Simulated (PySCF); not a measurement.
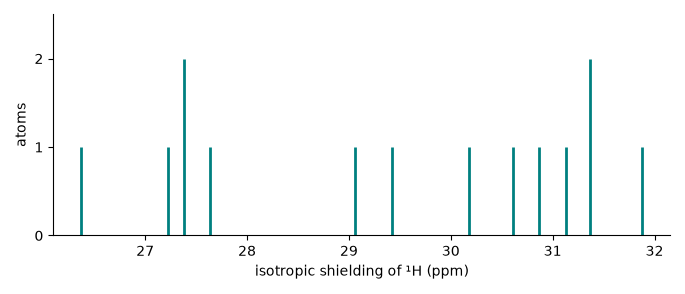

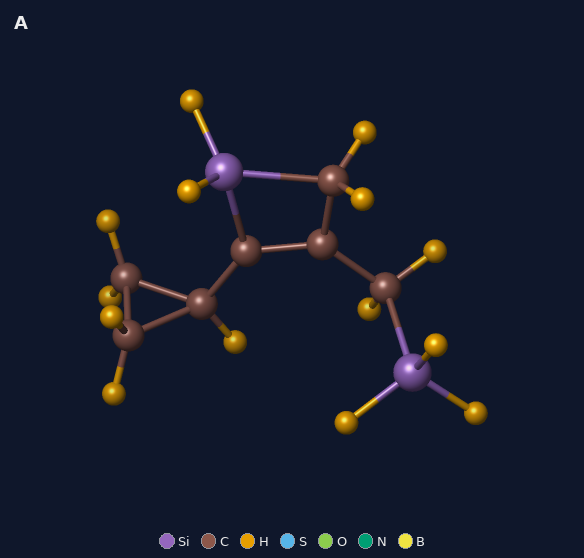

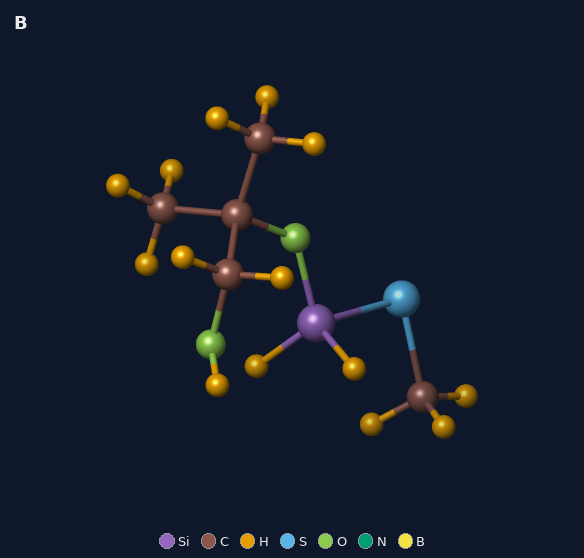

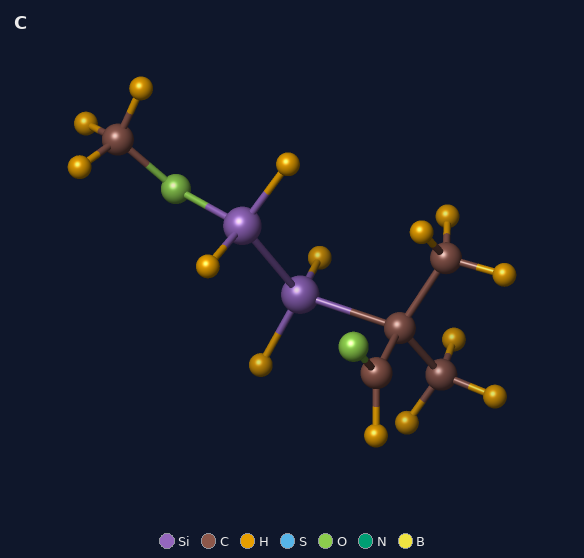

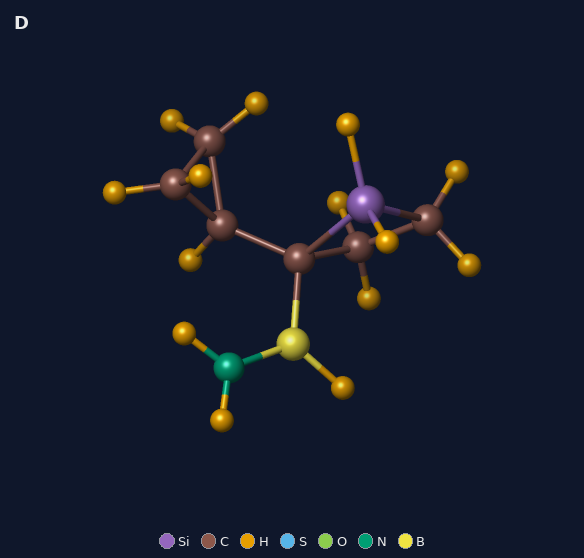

The sticks are computed shieldings of one of the molecules, for one fixed geometry (GFN2-xTB) with near-equal lines merged to their mean. Low shielding means a high chemical shift. Method: GIAO PBE0/pcSseg-1 NMR shielding, non-relativistic, gas phase (PySCF 2.14.0).

Match the spectrum to a structure.

Answer. D, `NB[C@]1(C2CC2)CC[SiH2]1`. Its 14 H atoms give lines at 26.37, 27.22, 27.38 (2 atoms), 27.63, 29.06, 29.42, 30.18, 30.61, 30.87, 31.13, 31.37 (2 atoms), 31.88 ppm.

The geometry is semi-empirical. Around B, Si such bond lengths and angles can be off by a tenth of an ångström or more and by several degrees, and values that hang on the shape move with them.

Run times: 4 timed runs behind this (PBE0/pcSseg-1 NMR shielding; inputs of 23 atoms) took 1.7 to 3.1 min of wall time each, on one thread of Intel Xeon at 2.5 GHz or Intel Xeon at 2.7 GHz. The hosts were shared with other jobs, which can slow a run.
